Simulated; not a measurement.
# TlBiPd3: a trial structure relaxed, part 2 of 3

Aim: relax a trial structure of TlBiPd3 and see where it ends.

DFT PBE, scalar-relativistic, plane waves, PAW. The steps go on from the part before.

### Step 3. Coarse relaxation

Contents of input.yaml:

```yaml
crystal:
  lattice:
    - [4.43666818, 0.0, 0.0]
    - [0.0, 4.43666818, 0.0]
    - [0.0, 0.0, 4.43666818]
  atoms:
    - { symbol: Tl, position: [0.5, 0.5, 0.5] }
    - { symbol: Bi, position: [0.0, 0.0, 0.0] }
    - { symbol: Pd, position: [0.5, 0.0, 0.0] }
    - { symbol: Pd, position: [0.0, 0.5, 0.0] }
    - { symbol: Pd, position: [0.0, 0.0, 0.5] }
basis:
  ecutwfc: 420
kpoints:
  mp_grid: { grid: [4, 4, 4] }
hamiltonian:
  xc: pbe
scf:
  occupations: { method: gaussian, width: 0.1 }
  lower_state_search: "off"
output:
  forces: true
  stress: true
  eigenvalues: true
relax:
  adjacent_minimum: "off"
  f_tol: 0.04
  max_steps: 70
  cell: { stress_tol: 0.4 }
```

The run is started by

```bash
> dft run input.yaml --threads 1 --pin off --max-ram 2048MiB --backend cpu --events-out ev --progress --plain --runs-dir out
```

Log:

```text
Warning: RAYON_NUM_THREADS=1 ignored (pool sized by the plan → 1); use --threads N
Engine: dft, aarch64-unknown-linux-gnu
Pseudopotentials: kind: paw
Pseudopotential: Tl, paw, valence charge 13, recommended cutoff 420 eV (normal), Tl.paw
Pseudopotential: Bi, paw, valence charge 15, recommended cutoff 420 eV (normal), Bi.paw
Pseudopotential: Pd, paw, valence charge 18, recommended cutoff 420 eV (normal), Pd.paw
Functional definition: PBE
  parameter kappa = 0.804
  parameter beta = 0.06672455060314922
  exchange = pbe_x(kappa = kappa, mu = beta*pi^2/3)
  correlation = pbe_c(beta = beta)
Crystal: 5 atoms, lattice volume = 87.331 Å³
Basis set: ecut = 420 eV, 1743 PW (Γ), exchange–correlation on 60×60×60 points (8 copies of the dense FFT grid, shifted against one another)
Bands: 50, of which v1, the nominal top of the filled ones, is band 41 counted from 1 (40 counted from 0)
Symmetry: 48 space group operations
Space group: Pm-3m (ITA 221), of the structure as read, at distance tolerance 4.4e-5 Å
k-points: 10 of 64
Non-local potential: Tl, projectors of the file, l = 0: 2, l = 1: 2, l = 2: 2, l = 3: 1
Non-local potential: Bi, projectors of the file, l = 0: 2, l = 1: 2, l = 2: 2, l = 3: 2
Non-local potential: Pd, projectors of the file, l = 0: 2, l = 1: 2, l = 2: 2, l = 3: 1
PAW form: soft (Blöchl's): semilocal exchange-correlation on the pseudo side does not see the compensation charge
PAW one-centre angular grid: Tl, 590 points (default); XC on 64 Gauss nodes
PAW one-centre angular grid: Bi, 590 points (default); XC on 64 Gauss nodes
PAW one-centre angular grid: Pd, 590 points (default); XC on 64 Gauss nodes
Initial density: superposition of atomic densities (neutral atoms: chi_scale 0, normalization atom), corrected by the library's trained network
Initial wavefunctions: pseudopotential atomic-orbital guess
Functional: x = pbe(κ = 0.804, μ = 0.2195149727645171), c = pbe(β = 0.06672455060314922)
SCF iter   1: F=—  HF=-44749.725266 eV  |F-HF|=—  |Δ(HF+E_count)|=         —  Δρ=6.34e-3  dr2=1.85e-2  ethr=1.77e-3  ⟨swp⟩=7.4  Hψ=2062  notcnv=0  defer=4
preconditioner: auto → Kerker (q_TF=auto, 2.700 Å⁻¹)  [metal: Δε(μ)=0.080 eV  Ē_g=14.489 eV  σ=0.100 eV  W_gap=0.40  n_scr=26 (ndim 8)  ℏωp=30.3 eV  f_vac=0.000  D(μ)=4.08/eV (n_scr^D=32)]
SCF iter   2: F=—  HF=-44749.722133 eV  |F-HF|=—  |Δ(HF+E_count)|=   3.13e-3  Δρ=2.96e-3  dr2=3.34e-3  ethr=2.26e-5  ⟨swp⟩=2.0  Hψ=844  notcnv=0  defer=7
SCF iter   3: F=—  HF=-44749.721501 eV  |F-HF|=—  |Δ(HF+E_count)|=   6.32e-4  Δρ=6.42e-4  dr2=3.92e-4  ethr=4.07e-6  ⟨swp⟩=3.0  Hψ=922  notcnv=0  defer=7
SCF iter   4: F=—  HF=-44749.721417 eV  |F-HF|=—  |Δ(HF+E_count)|=   8.44e-5  Δρ=2.11e-4  dr2=6.03e-5  ethr=4.78e-7  ⟨swp⟩=2.0  Hψ=639  notcnv=0  defer=7
SCF iter   5: F=—  HF=-44749.721458 eV  |F-HF|=—  |Δ(HF+E_count)|=   4.08e-5  Δρ=5.15e-5  dr2=1.61e-6  ethr=7.36e-8  ⟨swp⟩=2.0  Hψ=733  notcnv=0  defer=7
SCF iter   6: F=—  HF=-44749.721458 eV  |F-HF|=—  |Δ(HF+E_count)|=   1.76e-7  Δρ=1.48e-5  dr2=2.65e-7  ethr=1.96e-9  ⟨swp⟩=2.1  Hψ=788  notcnv=0  defer=7
SCF iter   7: F=-44749.721458 eV  HF=-44749.721458 eV  |F-HF|=4.51e-10  |Δ(HF+E_count)|=   1.19e-8  Δρ=4.64e-6  dr2=2.13e-8  ethr=1.22e-10  ⟨swp⟩=10.0  Hψ=2278  notcnv=0
SCF 1 converged in 7 iterations: F = -44749.721458 eV  dr2 = 2.13e-8
relax step   1: F+E_penalty+E_count = -44749.72145778 eV  Δ(F+E_penalty+E_count) = +0.000e0 eV  max|allowed force component| = 1.016e-28 eV/Å  Δτ_max = 0.0000 Å  P = +74.927 GPa  Ω = 87.331 Å³  (7 SCF iters, dr2 threshold 1.00e-7 eV, accepted)
Crystal: 5 atoms, lattice volume = 100.736 Å³
Basis set: ecut = 420 eV, 1935 PW (Γ), exchange–correlation on 60×60×60 points (8 copies of the dense FFT grid, shifted against one another)
Initial density: handed on by an earlier stage of this run
Initial wavefunctions: those handed on with the density
iter 1 solved again at ethr=2.75e-4 eV; its pass at ethr=3.10e-3 eV (dr2=2.26e-1 eV) is discarded
SCF iter   1: F=—  HF=-44754.182946 eV  |F-HF|=—  |Δ(HF+E_count)|=         —  Δρ=1.11e-2  dr2=2.25e-1  ethr=2.75e-4  ⟨swp⟩=1.9  Hψ=2495  notcnv=0
preconditioner: auto → Kerker (q_TF=auto, 2.636 Å⁻¹)  [metal: Δε(μ)=0.090 eV  Ē_g=13.455 eV  σ=0.100 eV  W_gap=0.42  n_scr=26 (ndim 8)  ℏωp=28.2 eV  f_vac=0.000  D(μ)=3.66/eV (n_scr^D=26)]
SCF iter   2: F=—  HF=-44754.139369 eV  |F-HF|=—  |Δ(HF+E_count)|=   4.36e-2  Δρ=6.21e-3  dr2=4.62e-2  ethr=2.75e-4  ⟨swp⟩=2.3  Hψ=671  notcnv=0
preconditioner: auto → Resta (q_TF=auto, 2.636 Å⁻¹)  ε∞=5.4  [insulator: Δε(μ)=0.129 eV  Ē_g=13.439 eV  σ=0.100 eV  W_gap=0.55  n_scr=26 (ndim 8)  ℏωp=28.2 eV  f_vac=0.000  D(μ)=3.11/eV (n_scr^D=26)  ε∞_Penn≈5.4]
SCF iter   3: F=—  HF=-44754.129427 eV  |F-HF|=—  |Δ(HF+E_count)|=   9.94e-3  Δρ=2.05e-3  dr2=7.64e-3  ethr=5.64e-5  ⟨swp⟩=1.1  Hψ=549  notcnv=0
SCF iter   4: F=—  HF=-44754.127978 eV  |F-HF|=—  |Δ(HF+E_count)|=   1.45e-3  Δρ=4.55e-4  dr2=2.40e-4  ethr=9.32e-6  ⟨swp⟩=1.8  Hψ=594  notcnv=0
SCF iter   5: F=—  HF=-44754.127706 eV  |F-HF|=—  |Δ(HF+E_count)|=   2.73e-4  Δρ=8.55e-5  dr2=7.28e-6  ethr=2.92e-7  ⟨swp⟩=2.0  Hψ=680  notcnv=0
SCF iter   6: F=-44754.127707 eV  HF=-44754.127707 eV  |F-HF|=1.85e-7  |Δ(HF+E_count)|=   1.18e-6  Δρ=1.90e-5  dr2=2.78e-7  ethr=6.10e-10  ⟨swp⟩=8.4  Hψ=2723  notcnv=0
SCF 2 converged in 6 iterations: F = -44754.127707 eV  dr2 = 2.78e-7
relax step   2: F+E_penalty+E_count = -44754.12770712 eV  Δ(F+E_penalty+E_count) = -4.406e0 eV  max|allowed force component| = 1.494e-29 eV/Å  Δτ_max = 0.0000 Å  P = +35.154 GPa  Ω = 100.736 Å³  energy of the carried Pulay correction = -9.310e-3 eV  (6 SCF iters, dr2 threshold 5.00e-7 eV, accepted)
Crystal: 5 atoms, lattice volume = 115.447 Å³
Basis set: ecut = 420 eV, 2301 PW (Γ), exchange–correlation on 60×60×60 points (8 copies of the dense FFT grid, shifted against one another)
iter 1 solved again at ethr=4.40e-4 eV; its pass at ethr=3.10e-3 eV (dr2=3.61e-1 eV) is discarded
SCF iter   1: F=—  HF=-44756.294425 eV  |F-HF|=—  |Δ(HF+E_count)|=         —  Δρ=1.26e-2  dr2=3.60e-1  ethr=4.40e-4  ⟨swp⟩=1.6  Hψ=2439  notcnv=0
preconditioner: auto → Kerker (q_TF=auto, 2.577 Å⁻¹)  [metal: Δε(μ)=0.103 eV  Ē_g=12.616 eV  σ=0.100 eV  W_gap=0.50  n_scr=26 (ndim 8)  ℏωp=26.3 eV  f_vac=0.000  D(μ)=3.24/eV (n_scr^D=26)]
SCF iter   2: F=—  HF=-44756.238243 eV  |F-HF|=—  |Δ(HF+E_count)|=   5.62e-2  Δρ=6.97e-3  dr2=1.20e-1  ethr=4.39e-4  ⟨swp⟩=1.0  Hψ=500  notcnv=0
preconditioner: auto → Resta (q_TF=auto, 2.577 Å⁻¹)  ε∞=5.4  [insulator: Δε(μ)=0.108 eV  Ē_g=12.595 eV  σ=0.100 eV  W_gap=0.51  n_scr=26 (ndim 8)  ℏωp=26.3 eV  f_vac=0.000  D(μ)=3.07/eV (n_scr^D=18)  ε∞_Penn≈5.4]
SCF iter   3: F=—  HF=-44756.208957 eV  |F-HF|=—  |Δ(HF+E_count)|=   2.93e-2  Δρ=1.39e-3  dr2=6.53e-3  ethr=1.47e-4  ⟨swp⟩=1.6  Hψ=573  notcnv=0  defer=1
SCF iter   4: F=—  HF=-44756.207913 eV  |F-HF|=—  |Δ(HF+E_count)|=   1.04e-3  Δρ=4.48e-4  dr2=2.81e-4  ethr=7.96e-6  ⟨swp⟩=1.9  Hψ=641  notcnv=0  defer=1
SCF iter   5: F=—  HF=-44756.207659 eV  |F-HF|=—  |Δ(HF+E_count)|=   2.54e-4  Δρ=9.38e-5  dr2=9.90e-6  ethr=3.42e-7  ⟨swp⟩=2.0  Hψ=659  notcnv=0  defer=1
SCF iter   6: F=-44756.207661 eV  HF=-44756.207661 eV  |F-HF|=2.52e-7  |Δ(HF+E_count)|=   1.50e-6  Δρ=1.98e-5  dr2=4.36e-7  ethr=6.10e-10  ⟨swp⟩=8.7  Hψ=2685  notcnv=0
SCF 3 converged in 6 iterations: F = -44756.207661 eV  dr2 = 4.36e-7
relax step   3: F+E_penalty+E_count = -44756.20766087 eV  Δ(F+E_penalty+E_count) = -2.080e0 eV  max|allowed force component| = 3.095e-29 eV/Å  Δτ_max = 0.0000 Å  P = +12.692 GPa  Ω = 115.447 Å³  energy of the carried Pulay correction = -1.812e-2 eV  (6 SCF iters, dr2 threshold 5.00e-7 eV, accepted)
[... 12 lines left out ...]
relax step   4: F+E_penalty+E_count = -44756.70255838 eV  Δ(F+E_penalty+E_count) = -4.949e-1 eV  max|allowed force component| = 2.067e-29 eV/Å  Δτ_max = 0.0000 Å  P = +3.390 GPa  Ω = 125.804 Å³  energy of the carried Pulay correction = -2.361e-2 eV  (7 SCF iters, dr2 threshold 5.00e-7 eV, accepted)
[... 12 lines left out ...]
relax step   5: F+E_penalty+E_count = -44756.74333932 eV  Δ(F+E_penalty+E_count) = -4.078e-2 eV  max|allowed force component| = 3.137e-29 eV/Å  Δτ_max = 0.0000 Å  P = -0.806 GPa  Ω = 131.311 Å³  energy of the carried Pulay correction = -2.633e-2 eV  (7 SCF iters, dr2 threshold 5.00e-7 eV, accepted)
[... 10 lines left out ...]
relax step   6: F+E_penalty+E_count = -44756.74662040 eV  Δ(F+E_penalty+E_count) = -3.281e-3 eV  max|allowed force component| = 3.576e-29 eV/Å  Δτ_max = 0.0000 Å  P = +0.003 GPa  Ω = 130.216 Å³  energy of the carried Pulay correction = -2.580e-2 eV  (6 SCF iters, dr2 threshold 5.00e-7 eV, accepted)
[... 13 lines left out ...]
relax step   7: F+E_penalty+E_count = -44756.97274258 eV  Δ(F+E_penalty+E_count) = -2.261e-1 eV  max|allowed force component| = 8.073e-30 eV/Å  Δτ_max = 0.0000 Å  P = +3.361 GPa  Ω = 130.216 Å³  stress off target by 3.36e0 GPa  SCF on the basis re-selected at this cell (its energy is not comparable with the rows above)  (8 SCF iters)
[... 13 lines left out ...]
relax step   8: F+E_penalty+E_count = -44757.03714748 eV  Δ(F+E_penalty+E_count) = -6.440e-2 eV  max|allowed force component| = 8.993e-30 eV/Å  Δτ_max = 0.0000 Å  P = +1.345 GPa  Ω = 134.782 Å³  energy of the carried Pulay correction = -1.702e-3 eV  (7 SCF iters, dr2 threshold 5.00e-7 eV, accepted)
[... 11 lines left out ...]
relax step   9: F+E_penalty+E_count = -44757.05037347 eV  Δ(F+E_penalty+E_count) = -1.323e-2 eV  max|allowed force component| = 8.183e-29 eV/Å  Δτ_max = 0.0000 Å  P = +0.138 GPa  Ω = 138.009 Å³  energy of the carried Pulay correction = -3.143e-3 eV  (6 SCF iters, dr2 threshold 5.00e-7 eV, accepted)
iter 1 solved again at ethr=1.37e-7 eV; its pass at ethr=3.10e-3 eV (dr2=1.12e-4 eV) is discarded
SCF iter   1: F=—  HF=-44757.050894 eV  |F-HF|=—  |Δ(HF+E_count)|=         —  Δρ=3.21e-4  dr2=6.56e-6  ethr=1.37e-7  ⟨swp⟩=3.0  Hψ=3361  notcnv=0
preconditioner: auto → LDOS  [insulator: Δε(μ)=0.328 eV  Ē_g=11.647 eV  σ=0.100 eV  W_gap=0.58  n_scr=32 (ndim 8)  ℏωp=24.1 eV  f_vac=0.020  D(μ)=5.09/eV (n_scr^D=32)  ε∞_Penn≈5.3  β→1.0]
SCF iter   2: F=—  HF=-44757.052570 eV  |F-HF|=—  |Δ(HF+E_count)|=   1.68e-3  Δρ=4.41e-5  dr2=1.73e-6  ethr=7.99e-9  ⟨swp⟩=2.0  Hψ=908  notcnv=0
SCF iter   3: F=—  HF=-44757.052569 eV  |F-HF|=—  |Δ(HF+E_count)|=   1.53e-6  Δρ=1.49e-5  dr2=2.37e-7  ethr=2.11e-9  ⟨swp⟩=2.2  Hψ=880  notcnv=0
SCF iter   4: F=—  HF=-44757.052570 eV  |F-HF|=—  |Δ(HF+E_count)|=   8.64e-7  Δρ=2.69e-6  dr2=1.17e-8  ethr=2.89e-10  ⟨swp⟩=2.0  Hψ=732  notcnv=0
SCF iter   5: F=-44757.052570 eV  HF=-44757.052570 eV  |F-HF|=8.44e-10  |Δ(HF+E_count)|=   3.57e-8  Δρ=1.03e-6  dr2=1.54e-9  ethr=3.90e-12  ⟨swp⟩=7.2  Hψ=2102  notcnv=0
SCF 10 converged in 5 iterations: F = -44757.052570 eV  dr2 = 1.54e-9
relax step  10: F+E_penalty+E_count = -44757.05256973 eV  Δ(F+E_penalty+E_count) = -2.196e-3 eV  max|allowed force component| = 8.730e-29 eV/Å  Δτ_max = 0.0000 Å  P = +0.095 GPa  Ω = 138.009 Å³  stress off target by 9.46e-2 GPa  SCF on the basis re-selected at this cell (its energy is not comparable with the rows above)  (5 SCF iters)
basis re-selected at this cell: Δ(F+E_penalty+E_count) = -2.196e-3 eV, ΔP = -0.044 GPa vs the last step (what re-selecting the basis moved, of the pressure what is left beyond the Pulay correction that the steps carried, after the strain that the cell walked since its last selection, with what the two solves' SCF thresholds leave and, on support functions, any second-order correction that the steps lacked; it is no measure of the basis error at this ecutwfc). This SCF's stress stands 9.46e-2 GPa from its target on what of the cell is left free (relax.cell.stress_tol is 4.00e-1 GPa) and its largest allowed force component is 8.73e-29 eV/Å (relax.f_tol is 4.00e-2 eV/Å): within both
SCF converged after 5 iterations
Free energy (F): -44757.052570 eV
Harris-Foulkes:  -44757.052570 eV  (|F-HF|=8.44e-10)
Internal energy: -44757.027119 eV  (E = F + TS)
E sigma→0 (E₀):  -44757.039845 eV
Entropy (-TS):   -0.025450 eV (-5.090 meV/atom)
Fermi energy:    9.392251 eV
--- Per-component energies (eV) ---
  E_band       = -1027.322500
  E_kinetic    = 2182.269367
  E_local      = -11202.509041  (includes V_loc(G=0)·N_el)
  E_nonlocal   = 1536.668325
  E_hartree    = 4463.723749
  E_xc         = -882.580484
  E_vxc        = -913.654789  (∫ρ·V_xc dr)
  E_paw        = -32085.405725  (= ΣΔE_a)
  E_vpaw       = -1557.547720  (= ΣTr[D̂ρ^β])
  E_aug_tail   = 0.000273  (compensation charges beyond the density's cutoff)
  E_ewald      = -8769.193583
  E_smearing   = -0.025450  (= −TS)
  E_closure    = -0.000000  (closes the sum)
  Σ components = -44757.052570   (vs F -44757.052570, Δ=0.00e0)
--- Forces (eV/Å), atoms counted from 1 ---
  atom   1  Tl     0.00000000     0.00000000     0.00000000
  atom   2  Bi     0.00000000    -0.00000000    -0.00000000
  atom   3  Pd     0.00000000     0.00000000     0.00000000
  atom   4  Pd     0.00000000     0.00000000     0.00000000
  atom   5  Pd    -0.00000000     0.00000000    -0.00000000
  max |Σ_I F_I| component: 1.72e-28 eV/Å
--- Stress (GPa, compression-positive) ---
        0.094614       0.000000      -0.000000
        0.000000       0.094614       0.000000
       -0.000000       0.000000       0.094614
  P = ⅓ Tr σ = 0.0946 GPa (0.946 kbar)
--- Band table (eV; the first three rows and the last of 10) ---
  k-point 0: bands = ["-73.7997", "-73.7990", "-73.7990", "-39.9355", "-39.9355", "-39.9355", "-39.4041", "-39.4041", "-39.4041", "-39.4031", "-39.4031", "-39.4031", "-13.1040", "-13.1040", "-12.9434", "-12.9434", "-12.9434", "-2.2064", "-0.9091", "-0.9091", "-0.9014", "-0.9014", "-0.9014", "4.0792", "7.0853", "7.0853", "7.0853", "7.7047", "7.7047", "7.8262", "7.8262", "8.0052", "8.0052", "8.0052", "8.3075", "8.3075", "8.3075", "8.3144", "8.3144", "8.3144", "8.7458", "8.9497", "12.4942", "12.4942", "12.8082", "12.8082", "12.8082", "13.3893", "16.6857", "16.6857"]
  k-point 1: bands = ["-73.7996", "-73.7991", "-73.7990", "-39.9371", "-39.9355", "-39.9355", "-39.4041", "-39.4040", "-39.4040", "-39.4032", "-39.4032", "-39.4031", "-13.1040", "-13.0795", "-12.9433", "-12.9412", "-12.9412", "-2.0449", "-0.9076", "-0.9022", "-0.9022", "-0.9010", "-0.9010", "4.1566", "6.1505", "6.9071", "6.9071", "7.1040", "7.5728", "7.5728", "7.5877", "7.7412", "7.9242", "8.1774", "8.2484", "8.2484", "8.2775", "8.3145", "8.6455", "9.1477", "9.1477", "9.3177", "11.3652", "12.5834", "12.8380", "12.8380", "14.3147", "15.6263", "15.6563", "16.2975"]
  k-point 2: bands = ["-73.7995", "-73.7992", "-73.7990", "-39.9387", "-39.9355", "-39.9355", "-39.4042", "-39.4037", "-39.4037", "-39.4036", "-39.4036", "-39.4031", "-13.1039", "-13.0550", "-12.9433", "-12.9389", "-12.9389", "-1.8613", "-0.9061", "-0.9030", "-0.9030", "-0.9006", "-0.8930", "4.0863", "5.5082", "6.7234", "6.7234", "7.1237", "7.2083", "7.4640", "7.4640", "7.7544", "8.1131", "8.1297", "8.1933", "8.1933", "8.2466", "8.3147", "8.4782", "9.3673", "9.7332", "9.7332", "10.9390", "12.6856", "12.6856", "12.7092", "14.8824", "16.5527", "16.5527", "17.1713"]
  k-point 9: bands = ["-73.7992", "-73.7992", "-73.7992", "-39.9472", "-39.9344", "-39.9344", "-39.4076", "-39.4076", "-39.4076", "-39.3998", "-39.3998", "-39.3998", "-13.0296", "-13.0296", "-12.9345", "-12.9345", "-12.9345", "-1.0964", "-0.9129", "-0.9129", "-0.9129", "-0.8848", "-0.8848", "4.7030", "4.7475", "4.7475", "4.7475", "7.4546", "7.4546", "7.4546", "7.6186", "7.6186", "7.6186", "8.4509", "8.4509", "8.5433", "8.5433", "8.5433", "8.6056", "9.7818", "9.7818", "9.7818", "10.0522", "10.0522", "10.0522", "17.7118", "18.3298", "18.3298", "18.3298", "18.8860"]
--- Relaxed structure (8 steps of the walk, 8 accepted, 2 SCFs on fresh bases) ---
  F+E_penalty+E_count = -44757.05256973 eV   max|allowed force component| = 8.730e-29 eV/Å   (the final SCF, on the basis selected at the relaxed cell)
  cell:  # Å, volume = 138.0089 Å³
    - [5.167760714262785, -3.538896272811546e-33, -1.79753461476142e-33]
    - [-5.593221546824597e-33, 5.167760714262785, 1.0271626370065256e-33]
    - [-1.0271626370065259e-33, 1.0271626370065256e-33, 5.167760714262785]
  atoms:
    - { symbol: Tl, position: [0.5000000000000001, 0.5000000000000001, 0.5000000000000001] }
    - { symbol: Bi, position: [-5.188776899393485e-36, 1.413065602120719e-37, 1.6956787243250276e-38] }
    - { symbol: Pd, position: [0.5000000000000001, -1.9782918495563597e-37, 1.6956787269588224e-38] }
    - { symbol: Pd, position: [2.373950218945737e-37, 0.5000000000000001, -9.60884610757908e-38] }
    - { symbol: Pd, position: [1.1417570086266233e-36, -4.239196812712662e-37, 0.5000000000000001] }
```

Run time: 32 s. Hardware: 1 thread of Arm Neoverse V2, shared host; peak memory 0.42 GiB.

Relaxation path:

| step | E - E(step 1) (eV/cell) | largest force component (eV/Å) | pressure (GPa) | volume (Å³) |
| --- | --- | --- | --- | --- |
| 1 | 0.0000 | 0.0000 | 74.93 | 87.33 |
| 2 | -4.4062 | 0.0000 | 35.15 | 100.74 |
| 3 | -6.4862 | 0.0000 | 12.69 | 115.45 |
| 4 | -6.9811 | 0.0000 | 3.39 | 125.80 |
| 5 | -7.0219 | 0.0000 | -0.81 | 131.31 |
| 6 | -7.0252 | 0.0000 | 0.00 | 130.22 |
| 7 | -7.2513 | 0.0000 | 3.36 | 130.22 |
| 8 | -7.3157 | 0.0000 | 1.34 | 134.78 |
| 9 | -7.3289 | 0.0000 | 0.14 | 138.01 |
| 10 | -7.3311 | 0.0000 | 0.09 | 138.01 |

Step 1 is the start. Steps 7, 10 each repeat the geometry before them on a plane-wave basis chosen anew, so the energy can jump there without any move.

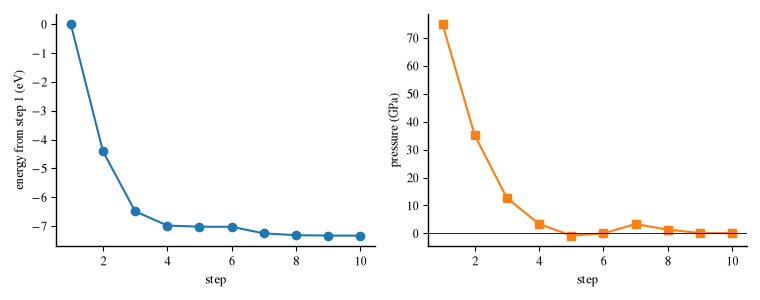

Energy and pressure along the relaxation.

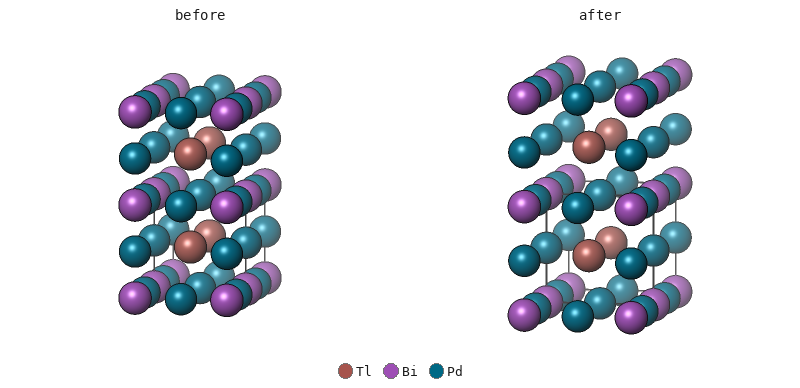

The structure before (left) and after (right) the relaxation, drawn at the same scale.

|  | before | after | change |
| --- | --- | --- | --- |
| a (Å) | 4.437 | 5.168 | +16.5 % |
| b (Å) | 4.437 | 5.168 | +16.5 % |
| c (Å) | 4.437 | 5.168 | +16.5 % |
| volume (Å³/atom) | 17.47 | 27.60 | +58.0 % |
| shortest distance (Å) | 2.218 | 2.584 | +16.5 % |
| space group (0.01 Å) | Pm-3m | Pm-3m | same |

The run keeps the 48 symmetry operations of the start, so it could not have lowered the symmetry.

### Step 4. Spin check on a coarse mesh

Contents of input.yaml:

```yaml
crystal:
  lattice:
    - [5.1677607143, 0.0, 0.0]
    - [0.0, 5.1677607143, 0.0]
    - [0.0, 0.0, 5.1677607143]
  atoms:
    - { symbol: Tl, position: [0.5, 0.5, 0.5] }
    - { symbol: Bi, position: [0.0, 0.0, 0.0] }
    - { symbol: Pd, position: [0.5, 0.0, 0.0], spin: 1.0 }
    - { symbol: Pd, position: [0.0, 0.5, 0.0], spin: 1.0 }
    - { symbol: Pd, position: [0.0, 0.0, 0.5], spin: 1.0 }
basis:
  ecutwfc: 420
kpoints:
  mp_grid: { grid: [4, 4, 4] }
hamiltonian:
  xc: pbe
scf:
  occupations: { method: gaussian, width: 0.1 }
  lower_state_search: "off"
output:
  forces: true
  stress: true
  eigenvalues: true
  populations: true
magnetization:
  spin_polarized: true
```

The run is started by

```bash
> dft run input.yaml --threads 1 --pin off --max-ram 2048MiB --backend cpu --events-out ev --progress --plain --runs-dir out
```

Log, cut to the lines that bear on the results:

```text
[...]
SCF converged after 14 iterations
Magnetization: 0.0000 μB (41.0000 up, 41.0000 down)
Absolute magnetization: 0.0000 μB (∫|ρ↑−ρ↓|, with the PAW one-centre terms)
Spin contamination: 0.0000 ħ² per cell (⟨S²⟩ above its minimum at these occupations)
[...]
        0.000000       0.094584       0.000000
        0.000000       0.000000       0.094584
  P = ⅓ Tr σ = 0.0946 GPa (0.946 kbar)
--- Band table (eV; the first three rows and the last of 20) ---
[...]
--- Löwdin populations: 5 sites ---
  site symbol       q [e]    m [muB]
     0     Tl     13.6071     0.0000
     1     Bi     15.6898     0.0000
     2     Pd     17.4520     0.0000
     3     Pd     17.4520     0.0000
     4     Pd     17.4520     0.0000
  spilling = 0.004232 (of n_electrons = 82.000000)
```

Run time: 14 s. Hardware: 1 thread of Arm Neoverse V2, shared host; peak memory 0.45 GiB.

Site by site:

```csv
atom,Löwdin electrons
Tl1,13.61
Bi2,15.69
Pd3,17.45
Pd4,17.45
Pd5,17.45
```

The Löwdin counts miss 0.35 of the 82 electrons, which the atomic orbitals do not span, so they are no charges.

The same cell is solved with trial moments on Pd. The largest site moment that stays is 0.00 μB and the cell's total 0.00 μB. The workflow keeps spin only above 0.25 μB on a site, so the next run goes without spin.

(Part 2 of 3 ends here.)
